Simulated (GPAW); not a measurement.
# Nudged elastic band, with input and output: Al2H6

Al2H6, computed with optPBE-vdW/dzp, RKS, scalar-relativistic datasets (GPAW 26.7.0).

The run did not end well. The geometry was optimised with optPBE-vdW/lcao.

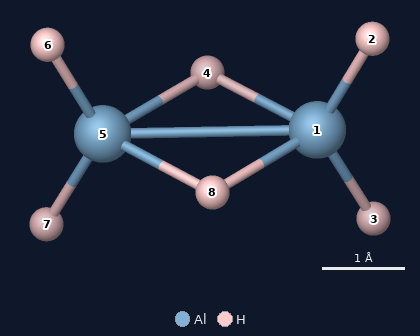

Fig. 1: The input geometry (ball-and-stick view, seen at a tilt; atoms are numbered from 1 in the order of the input). Sticks mark near contacts. Bond lengths as drawn: Al–Al 2.63 Å and Al–H 1.58 to 1.76 Å.

**Input (gs_neb.py)**
```python
from ase.io import read
from ase.mep import NEB
from ase.optimize import MDMin
from gpaw import GPAW

molecule = read('relaxed.xyz')

final = molecule.copy()
final.positions[[3, 5, 6]] = molecule.positions[[3, 6, 5]]
images = [molecule]
for i in range(1, 4):
    image = molecule.copy()
    image.rotate_dihedral(1, 0, 4, 3, 120.0 * i / 4, indices=[3, 4, 5, 6])
    images.append(image)
images.append(final)
for i, image in enumerate(images):
    image.calc = GPAW(mode='lcao',
                      basis='dzp',
                      h=0.18,
                      xc={'name': 'optPBE-vdW', 'backend': 'libvdwxc'},
                      maxiter=100,
                      symmetry='off',
                      txt=f'image{i}.txt')
for end in (images[0], images[-1]):
    end.get_forces()

neb = NEB(images, climb=True, k=0.5, method='aseneb')
opt = MDMin(neb, trajectory='neb.traj')
converged = opt.run(fmax=0.1, steps=25)
energies = [image.get_potential_energy() for image in images]
barrier = max(energies) - energies[0]
print('Path (eV):', [round(e - energies[0], 4) for e in energies])
print(f'Barrier = {barrier:.4f} eV')
```

**File relaxed.xyz**
```
8
Lattice="11.30375 0.0 0.0 0.0 12.39891 0.0 0.0 0.0 13.69127" Properties=species:S:1:pos:R:3:magmoms:R:1:forces:R:3 free_energy=-42.77914461446335 energy=-42.77914461446335 dipole="-0.00022307894257000372 -0.0001154920728533485 -0.000905771727457325" magmom=0.0 pbc="F F F"
Al       5.15698652       6.70507528       5.51355521       0.00000000       0.00261827      -0.01120241      -0.01355179
H        5.59541366       8.18757769       5.19238920       0.00000000       0.00742777       0.00285965      -0.00535202
H        4.31711549       5.70805748       4.62296491       0.00000000      -0.00487437      -0.00543463      -0.01160256
H        4.56387988       6.62938461       7.16090853       0.00000000       0.01182778      -0.00048557       0.00944710
Al       5.93777948       5.77930475       7.85009549       0.00000000       0.00812485       0.01357445       0.02287495
H        6.77980071       6.78740441       8.73003715       0.00000000      -0.01180816      -0.00869566      -0.00586220
H        5.50197541       4.30017977       8.18653378       0.00000000       0.00191747      -0.01820619       0.00878126
H        6.52371465       5.83771298       6.19930162       0.00000000      -0.01483931       0.02338763      -0.01013762
```

Launched with:
```bash
python gs_neb.py > gs_neb.log
```

**Output**
```
Step     Time          Energy          fmax
MDMin:    0 00:00:00      -39.547154        2.953315
MDMin:    1 00:01:21      -40.041707        2.511004
MDMin:    2 00:02:46      -40.929648        1.336330
MDMin:    3 00:04:11      -41.292071        1.221890
MDMin:    4 00:05:36      -41.259292        1.740801
MDMin:    5 00:06:57      -41.353937        0.624961
MDMin:    6 00:08:18      -41.354338        0.769243
MDMin:    7 00:09:39      -41.363716        0.671656
MDMin:    8 00:10:55      -41.376020        0.630531
MDMin:    9 00:12:11      -41.381629        0.581080
MDMin:   10 00:13:28      -41.384784        0.655952
MDMin:   11 00:14:44      -41.392798        0.691053
MDMin:   12 00:15:56      -41.410800        0.541199
MDMin:   13 00:17:09      -41.421456        0.494175
MDMin:   14 00:18:21      -41.432863        0.491692
MDMin:   15 00:19:37      -41.440499        0.602772
MDMin:   16 00:20:49      -41.456410        0.420756
MDMin:   17 00:22:02      -41.465385        0.386639
MDMin:   18 00:23:15      -41.476719        0.357028
MDMin:   19 00:24:27      -41.484932        0.541982
MDMin:   20 00:25:40      -41.493358        0.313131
MDMin:   21 00:26:53      -41.499198        0.284725
MDMin:   22 00:28:06      -41.506611        0.269669
MDMin:   23 00:29:19      -41.512947        0.505908
MDMin:   24 00:30:32      -41.516736        0.258035
MDMin:   25 00:31:41      -41.519969        0.236493
Path (eV): [np.float64(0.0), np.float64(0.0724), np.float64(0.4951), np.float64(1.2592), np.float64(-0.0)]
Barrier = 1.2592 eV
```

**The last band as extended XYZ (Å, eV, eV/Å)**
```
8
Properties=species:S:1:pos:R:3:forces:R:3 image=0 energy=-42.77914
Al    5.1570    6.7051    5.5136    0.0025  -0.0111  -0.0138
H     5.5954    8.1876    5.1924    0.0075   0.0029  -0.0053
H     4.3171    5.7081    4.6230   -0.0049  -0.0057  -0.0114
H     4.5639    6.6294    7.1609    0.0118  -0.0004   0.0095
Al    5.9378    5.7793    7.8501    0.0082   0.0135   0.0231
H     6.7798    6.7874    8.7300   -0.0118  -0.0087  -0.0059
H     5.5020    4.3002    8.1865    0.0018  -0.0183   0.0086
H     6.5237    5.8377    6.1993   -0.0148   0.0234  -0.0101
8
Properties=species:S:1:pos:R:3:forces:R:3 image=1 energy=-42.70673
Al    5.1371    6.6020    5.4684    0.0118   0.0519   0.0331
H     5.3080    8.1722    5.3651   -0.1299  -0.0141   0.0439
H     4.5431    5.6218    4.3839    0.1201  -0.0667  -0.0590
H     4.4460    6.0566    6.9868   -0.0145   0.0058   0.0140
Al    5.9491    5.6785    7.8094   -0.0023   0.0799   0.0155
H     6.0635    6.8108    8.9058    0.1302   0.0543  -0.0567
H     6.2768    4.1537    8.0107   -0.1307  -0.1383  -0.0143
H     6.6278    6.0777    6.2363    0.0076   0.0257   0.0136
8
Properties=species:S:1:pos:R:3:forces:R:3 image=2 energy=-42.28403
Al    5.1696    6.5487    5.4037   -0.0465   0.0468   0.0667
H     5.1260    8.1336    5.4565   -0.2314  -0.0432   0.0702
H     4.6645    5.6285    4.2256    0.2463  -0.0620  -0.1136
H     4.5386    5.6777    6.7938   -0.0118  -0.0907  -0.0012
Al    5.9968    5.6527    7.7816   -0.0421   0.0994  -0.0137
H     5.3606    6.3813    9.0307    0.1739   0.3836  -0.0332
H     7.1191    4.5921    8.0349   -0.0655  -0.4776  -0.1133
H     6.6773    6.2428    6.2113   -0.0292   0.1600   0.1330
8
Properties=species:S:1:pos:R:3:forces:R:3 image=3 energy=-41.51997
Al    5.2571    6.5557    5.3443    0.0192   0.0195  -0.0008
H     5.1843    8.1418    5.4580   -0.1252  -0.0217   0.0721
H     4.6003    5.6454    4.2314    0.1516  -0.0487  -0.1005
H     4.5769    5.8501    6.7728   -0.0385   0.1153   0.0313
Al    5.9601    5.6779    7.8505   -0.0344   0.0135   0.0223
H     4.9766    5.5371    9.0894   -0.0031   0.0560   0.1226
H     7.4911    5.4952    8.2185    0.0363  -0.0930  -0.0911
H     6.7240    6.1203    6.0030    0.0034  -0.0202  -0.0540
8
Properties=species:S:1:pos:R:3:forces:R:3 image=4 energy=-42.77914
Al    5.1570    6.7051    5.5136    0.0025  -0.0111  -0.0138
H     5.5954    8.1876    5.1924    0.0075   0.0029  -0.0053
H     4.3171    5.7081    4.6230   -0.0049  -0.0057  -0.0114
H     4.5639    6.6294    7.1609    0.0118  -0.0004   0.0095
Al    5.9378    5.7793    7.8501    0.0082   0.0135   0.0231
H     5.5020    4.3002    8.1865    0.0018  -0.0183   0.0086
H     6.7798    6.7874    8.7300   -0.0118  -0.0087  -0.0059
H     6.5237    5.8377    6.1993   -0.0148   0.0234  -0.0101
```

**What the run reported**

| quantity | value |
| --- | --- |
| outcome | not converged |
| hardware | 1 thread of Arm Neoverse V1, 24 GiB of memory available, shared host |
| wall time | 35 min |
| peak memory | 4.5 GiB |

The run did not converge. Its last values are not results.
